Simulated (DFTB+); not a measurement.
C$_{2}$H$_{3}$BrCl$_{2}$: geometry relaxation

The run: geometry relaxation of C$_{2}$H$_{3}$BrCl$_{2}$. Method and program: GFN2-xTB, R-SCC, dispersion built in (DFTB+ 25.1).

The geometry comes from this level: GFN2-xTB.

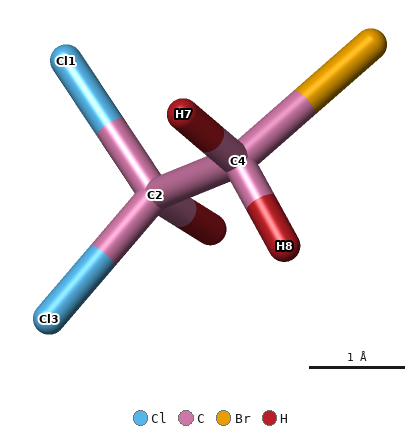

*The input geometry (stick view, seen at a tilt; atoms are numbered from 1 in the order of the input).*

Bond lengths as drawn: Br–C 1.94 Å, C–C 1.51 Å, C–Cl 1.78 Å and C–H 1.09 Å.

Input file (dftb_in.hsd)
```
# GFN2-XTB geometry optimisation
Geometry = xyzFormat {
  <<< "mol.xyz"
}

Driver = GeometryOptimisation {
  Optimiser = LBFGS {}
  MaxSteps = 100
  Convergence = {
    GradElem = 0.001
  }
  AppendGeometries = Yes
}

Hamiltonian = xTB {
  Method = "GFN2-xTB"
}

Analysis = {
  PrintForces = Yes
}

Options = {
  WriteResultsTag = Yes
}

InputVersion = 25.1
```

File mol.xyz
```
8

Cl     0.361140     1.780930     1.047460
C      0.283770     0.041140     0.680380
Cl     1.914880    -0.668830     0.803060
C     -0.238630    -0.193830    -0.718460
Br    -2.104730     0.326580    -0.831110
H     -0.340530    -0.431400     1.442460
H      0.308670     0.398140    -1.450900
H     -0.184580    -1.252730    -0.972890
```

Hardware: 1 thread of Intel Xeon (Sapphire Rapids), 32 GiB of memory available, shared host.

Launched with:
```bash
dftb+ > output.log
```

Output
```
|  DFTB+ development version (commit: a23bfb2)

Reading input file 'dftb_in.hsd'
Parser version: 14

--------------------------------------------------------------------------------

Processed input in HSD format written to 'dftb_pin.hsd'

Starting initialization...
--------------------------------------------------------------------------------
OpenMP threads:              1
Chosen random seed:          168034633
Current stacksize:           unlimited
Mode:                        Geometry optimisation relaxation
Self consistent charges:     Yes
SCC-tolerance:                 0.100000E-04
Max. scc iterations:                    100
Shell resolved Hubbard:      Yes
Spin polarisation:           No
Nr. of up electrons:            16.000000
Nr. of down electrons:          16.000000
Periodic boundaries:         No
Electronic solver:           Relatively robust
Mixer:                       Broyden mixer
Mixing parameter:                  0.200000
Nr. of chrg. vec. in memory:            100
Max. SCC-cycles:                        100
Max. nr. of geometry steps:             100
tblite library version:      0.3.0
-> parametrization:          GFN2-xTB
-> repulsion:                Yes
-> dispersion:               Yes
-> halogen bonding:          No
-> electrostatics:           Yes
   -> isotropic:             Yes
   -> anisotropic:           Yes
   -> third-order:           Yes
Electronic temperature:              0.950045E-03 H      0.258520E-01 eV
Initial charges:             Set automatically (system chrg:   0.000E+00)
Included shells:            Cl:  s, p, d
                             C:  s, p
                            Br:  s, p, d
                             H:  s
Extra options:
                             Mulliken analysis
                             Force calculation
Force type                   original

--------------------------------------------------------------------------------

***  Geometry step: 0

 iSCC Total electronic   Diff electronic      SCC error
    1   -0.18989858E+02    0.00000000E+00    0.80501129E+00
    2   -0.19057213E+02   -0.18989858E+02    0.81292873E+00
    3   -0.19062999E+02   -0.67355058E-01    0.56696539E+00
    4   -0.19056252E+02   -0.57863612E-02    0.16866274E+00
    5   -0.19056867E+02    0.67466148E-02    0.14954279E+00
    6   -0.19057176E+02   -0.61446522E-03    0.80641957E-01
    7   -0.19057501E+02   -0.30923890E-03    0.32602587E-01
    8   -0.19058636E+02   -0.32509552E-03    0.11017461E-01
    9   -0.19058794E+02   -0.11346996E-02    0.73279756E-02
   10   -0.19058834E+02   -0.15834084E-03    0.54202094E-02
   11   -0.19058873E+02   -0.40067526E-04    0.27923432E-02
   12   -0.19058896E+02   -0.39048884E-04    0.91349672E-03
   13   -0.19058911E+02   -0.22129239E-04    0.47697170E-03
   14   -0.19058912E+02   -0.15943236E-04    0.33471825E-03
   15   -0.19058915E+02   -0.88070654E-06    0.16875794E-03
   16   -0.19058915E+02   -0.29174800E-05    0.84326667E-04
   17   -0.19058915E+02    0.25890659E-06    0.50595085E-04
   18   -0.19058915E+02    0.26477944E-06    0.39240344E-04
   19   -0.19058915E+02    0.13661422E-06    0.84738497E-05

Total Energy:                      -18.9878788227 H         -516.6865 eV
Extrapolated to 0K:                -18.9878788227 H         -516.6865 eV
Total Mermin free energy:          -18.9878788227 H         -516.6865 eV
Force related energy:              -18.9878788227 H         -516.6865 eV

total energy  -1.8987879E+01 H       energy change -1.8987879E+01 H
gradient norm  7.4067532E-04 H/a0    max. gradient  3.2336155E-04 H/a0
step length    0.0000000E+00 a0      max. step      0.0000000E+00 a0

Geometry converged

--------------------------------------------------------------------------------
--------------------------------------------------------------------------------
SCC                                    +       0.02 ( 78.9%)       0.05 ( 77.3%)
Post-SCC processing                    +       0.00 ( 12.2%)       0.01 ( 18.2%)
--------------------------------------------------------------------------------
Missing                                +       0.00 (  8.9%)       0.00 (  4.5%)
Total                                  =       0.03 (100.0%)       0.07 (100.0%)
--------------------------------------------------------------------------------
```

File detailed.out
```
Fermi distribution function

Geometry optimization step: 0

********************************************************************************
 iSCC Total electronic   Diff electronic      SCC error
   19   -0.19058915E+02    0.13661422E-06    0.84738497E-05
********************************************************************************

 Total charge:    -0.00000000

 Atomic gross charges (e)
 Atom           Charge
    1      -0.13589739
    2       0.13992991
    3      -0.15031372
    4       0.01085701
    5      -0.13790513
    6       0.09526744
    7       0.09105284
    8       0.08700904

Nr. of electrons (up):     32.00000000
Atom populations (up)
 Atom       Population
    1       7.13589739
    2       3.86007009
    3       7.15031372
    4       3.98914299
    5       7.13790513
    6       0.90473256
    7       0.90894716
    8       0.91299096

l-shell populations (up)
 Atom Sh.   l       Population
    1   1   0       1.97436074
    1   2   1       5.15350299
    1   3   2       0.00803366
    2   1   0       1.08665763
    2   2   1       2.77341247
    3   1   0       1.97384695
    3   2   1       5.17017370
    3   3   2       0.00629307
    4   1   0       1.06391427
    4   2   1       2.92522872
    5   1   0       1.94886216
    5   2   1       5.16987064
    5   3   2       0.01917233
    6   1   0       0.90473256
    7   1   0       0.90894716
    8   1   0       0.91299096

Orbital populations (up)
 Atom Sh.   l   m       Population  Label
    1   1   0   0       1.97436074  s
    1   2   1  -1       1.22784635  p_y
    1   2   1   0       1.95531330  p_z
    1   2   1   1       1.97034333  p_x
    1   3   2  -2       0.00129453  d_xy
    1   3   2  -1       0.00027583  d_yz
    1   3   2   0       0.00167530  d_z2
    1   3   2   1       0.00398489  d_xz
    1   3   2   2       0.00080310  d_x2-y2
    2   1   0   0       1.08665763  s
    2   2   1  -1       0.84675055  p_y
    2   2   1   0       1.03822987  p_z
    2   2   1   1       0.88843204  p_x
    3   1   0   0       1.97384695  s
    3   2   1  -1       1.84511723  p_y
    3   2   1   0       1.97998970  p_z
    3   2   1   1       1.34506677  p_x
    3   3   2  -2       0.00124956  d_xy
    3   3   2  -1       0.00069120  d_yz
    3   3   2   0       0.00030285  d_z2
    3   3   2   1       0.00251500  d_xz
    3   3   2   2       0.00153446  d_x2-y2
    4   1   0   0       1.06391427  s
    4   2   1  -1       1.06186510  p_y
    4   2   1   0       0.99386411  p_z
    4   2   1   1       0.86949951  p_x
    5   1   0   0       1.94886216  s
    5   2   1  -1       1.93565698  p_y
    5   2   1   0       1.97748218  p_z
    5   2   1   1       1.25673147  p_x
    5   3   2  -2       0.00104311  d_xy
    5   3   2  -1       0.00537053  d_yz
    5   3   2   0       0.00079182  d_z2
    5   3   2   1       0.00250054  d_xz
    5   3   2   2       0.00946633  d_x2-y2
    6   1   0   0       0.90473256  s
    7   1   0   0       0.90894716  s
    8   1   0   0       0.91299096  s

Fermi level:                        -0.3397705331 H           -9.2456 eV
Band energy:                       -19.5803802808 H         -532.8093 eV
TS:                                  0.0000000000 H            0.0000 eV
Band free energy (E-TS):           -19.5803802808 H         -532.8093 eV
Extrapolated E(0K):                -19.5803802808 H         -532.8093 eV
Input / Output electrons (q):     32.0000000000     32.0000000000

Energy H0:                         -19.0726528888 H         -518.9933 eV
Energy SCC:                          0.0137382819 H            0.3738 eV
Total Electronic energy:           -19.0589146069 H         -518.6195 eV
Repulsive energy:                    0.0777275796 H            2.1151 eV
Total energy:                      -18.9878788227 H         -516.6865 eV
Extrapolated to 0:                 -18.9878788227 H         -516.6865 eV
Total Mermin free energy:          -18.9878788227 H         -516.6865 eV
Force related energy:              -18.9878788227 H         -516.6865 eV

Non-constrained calculation

SCC converged

Full geometry written in geo_end.{xyz|gen}

Total Forces
    1      0.000000494194      0.000117419701      0.000044432995
    2     -0.000260998165     -0.000080896664     -0.000282801977
    3      0.000212548587     -0.000112418351      0.000029979094
    4     -0.000189426375      0.000041990662      0.000256221295
    5      0.000323361551     -0.000214373357     -0.000013919264
    6      0.000015322079      0.000037104091     -0.000021030842
    7      0.000063552388      0.000043935529     -0.000039789734
    8     -0.000164854259      0.000167238389      0.000026908433

Maximal derivative component:        0.323362E-03 au

Dipole moment:    0.86207549   -0.57714017    0.00944227 au
Dipole moment:    2.19117750   -1.46694412    0.02399985 Debye

Geometry converged
```

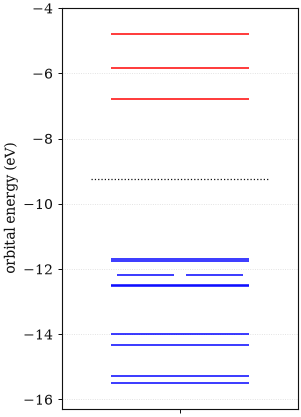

*Orbital energies near the frontier; the dotted line parts filled from empty levels, and levels within 0.02 eV of each other stand side by side.*

Highest filled −11.69 eV, lowest empty −6.80 eV, 4.89 eV apart.

Key numbers

- outcome: converged
- Mermin free energy: −18.987879 hartree
- basis functions: 38
- largest force: 0.020 eV/Å
- HOMO: −11.69 eV
- LUMO: −6.80 eV
- dipole moment: 2.64 D
- peak memory: 0.071 GiB

Remarks

Settings noted for this run: optimiser.

Cost: the DFTB+ run behind this (8 atoms in its input) took 0.1 s (wall time) on one thread of Intel Xeon Platinum 8488C (Sapphire Rapids). The machine was shared with other jobs, which can slow a run.
